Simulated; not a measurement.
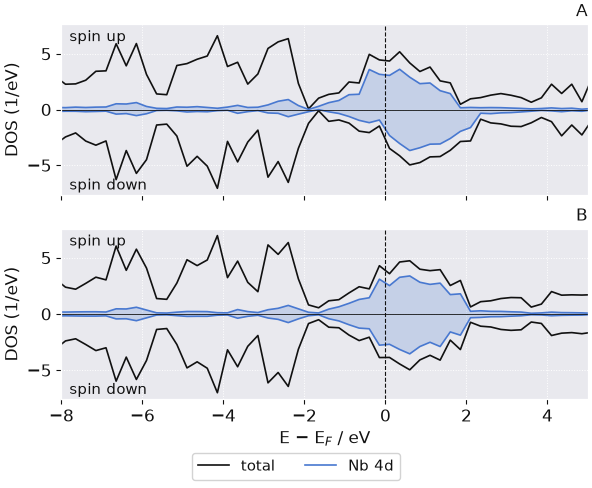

Spin-resolved densities of states of Nb₂Cu₃Se₂O₂, space group P1, 9 atoms in the cell, a cell with substituted atoms, in two magnetic states on the same cell (spin down negative; each from its own Fermi level). Computed with an electronic-structure code: DFT with PBE, PAW plane waves, spin-polarised, 5×5×2 k mesh, 420 eV cutoff, Fermi-Dirac smearing of 0.1 eV.

Which panel is which state: ferromagnetic and ferrimagnetic?

Answer. A is ferromagnetic (net moment 2.2 μB, local moments 2.3 μB in all, metal); B is ferrimagnetic (net moment 0.1 μB, local moments 2.0 μB in all, metal). Unequal spin channels mark a net moment; equal ones mean that moments cancel or are absent.

Which of these states is lowest in energy?

Answer. The two lowest lie within 1 meV an atom, the ferromagnetic one lower, which is too close to call at this level.

The structure was built from a prototype or by substitution, so it need not be a known phase. The atoms aren't at rest in this cell (largest force 4.2 eV/Å), so the relaxed material can differ.

Run times: of two timed runs behind this (inputs of 9 atoms), the shorter took 1.9 min of wall time and the longer 2.1 min, on 2 threads (processor not recorded). Launch command: `dft run input.yaml --threads 2 --pin off --max-ram 5120MiB --backend cpu --events-out ev --progress --plain --runs-dir out`. The program was a development build.
